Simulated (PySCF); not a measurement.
## Electronic structure of MoO (quintet) in real space

```xyz
2

Mo    0.0000    0.0000   -0.2365
O     0.0000    0.0000    1.4475
```

Core potentials replace the inner electrons of Mo.

All numbers below come from PBE0/def2-TZVPPD, non-relativistic Hamiltonian with scalar-relativistic core potentials where named, at a bond length of 1.684 Å in PySCF.

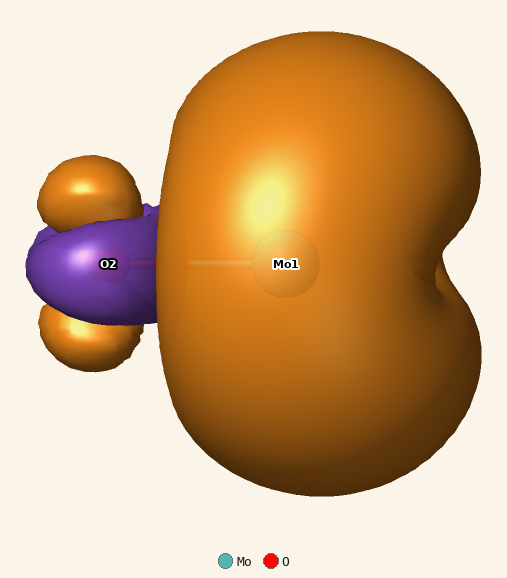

Figure 1. Isosurfaces of the spin density at +0.015 (orange) and −0.015 e/Å³ (purple), seen from one side.

Question: Where is the unpaired spin?

Answer: The unpaired spin (4 electrons) lies mostly on Mo1 (about 4.0), in electrons by Hirshfeld's partition.

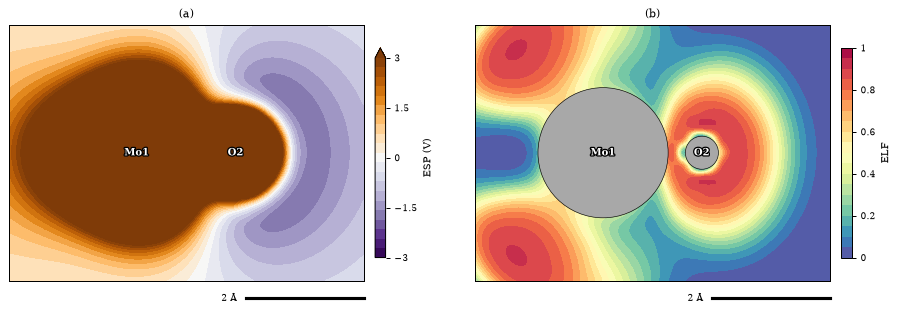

Figure 2. (a) molecular electrostatic potential; (b) ELF on a plane that holds the molecular axis. Grey discs cover the atomic cores in the ELF map.

Question: Describe what can be read from this map.

Answer: The section cuts through Mo and O sites.
Mo–O (1.68 Å): the ELF peaks at about 0.80 in the valence shell of O, 0.6 Å from its nucleus, and is about 0.40 at the midpoint.
In this plane, outside the dense part of the molecule, the potential is most negative (−1.8 V) near O2.

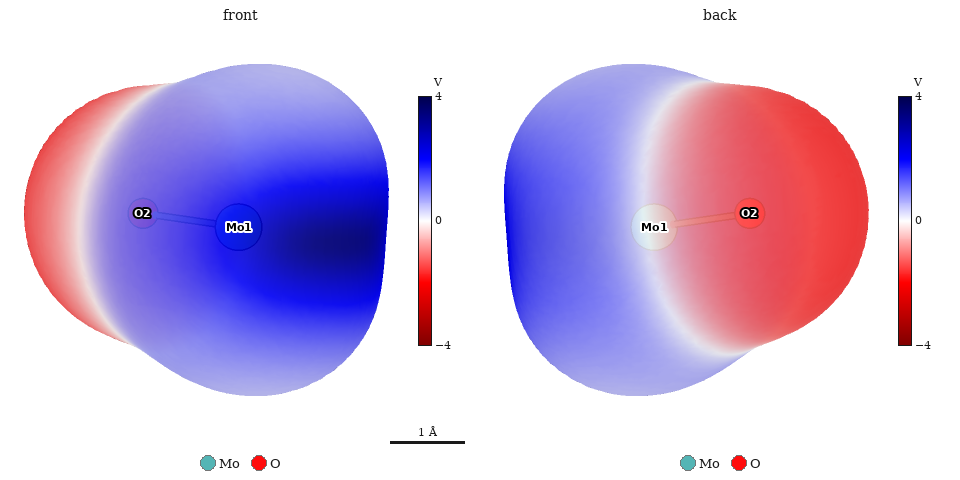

Figure 3. The molecular electrostatic potential painted on the density surface at 0.002 e/bohr³, seen from the front and from behind; the colour scale runs from red (negative) to blue (positive).

Question: Where is the surface potential most negative and most positive?

Answer: The most negative region (about −1.6 V, or −37 kcal/mol for a unit charge) lies over O2, the most positive (about +3.5 V, or +81 kcal/mol for a unit charge) over Mo1. O2 is a likely acceptor of a hydrogen bond.
